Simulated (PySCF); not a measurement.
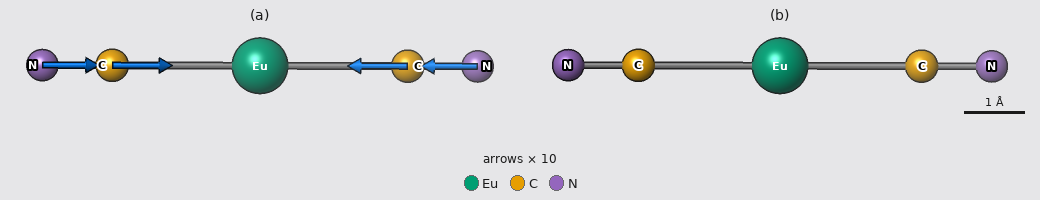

The structure of EuC$_{2}$N$_{2}$ (charge +1) before (left) and after (right) a relaxation, at one scale. The blue arrows give the displacements, 10 times their true length.

The picture is a ball-and-stick view, seen face on.

Theory: PySCF 2.14.0, RKS r2SCAN, Eu lcecp-1-SVP with ECP52, C def2-SVP, N def2-SVP; non-relativistic Hamiltonian with scalar-relativistic core potentials; density fitting.

The input:
```
mol = gto.M(atom='''
Eu     0.00000     0.00000     0.00000
C      0.00000     0.00000     2.47470
N      0.00000     0.00000     3.64480
C      0.00000     0.00000    -2.47470
N      0.00000     0.00000    -3.64480''',
    basis={'Eu': 'lcecp-1-SVP', 'C': 'def2-SVP', 'N': 'def2-SVP'},
    ecp={'Eu': 'lcecp-1-SVP'},
    charge=1, spin=0)
mf = dft.RKS(mol, xc='R2SCAN')
mf.grids.atom_grid = (50, 194)  # f atoms: at least (60, 302), unpruned
mf = mf.density_fit()  # Eu AutoAux, C def2-universal-JKFIT, N def2-universal-JKFIT
mf.conv_tol = 1e-08; mf.max_cycle = 55
mf.kernel(dm0)
# quasi-Newton relaxation in Cartesian coordinates to a largest gradient under 0.00045 Eh/bohr, steps kept in the point group
```

Launched with:
```bash
OMP_NUM_THREADS=2 python run.py
```

### Describe what moved and what it gained.

The largest moves after the best rigid fit, 0.10 Å, are those of C2 and C4. By element the largest moves are C 0.10 Å, N 0.10 Å. Eu stays in place. Near-neighbour distances that change, for instance: Eu1–C2 2.475 → 2.372 Å, C2–N3 1.170 → 1.176 Å. After 4 geometry steps the energy has fallen by 3.07 kcal/mol. Largest force component: 1.8 eV/Å at the start, 0.0017 eV/Å at the end. The run took 17 s on 2 threads of Arm Neoverse V1 (shared host), peak memory 0.62 GiB.
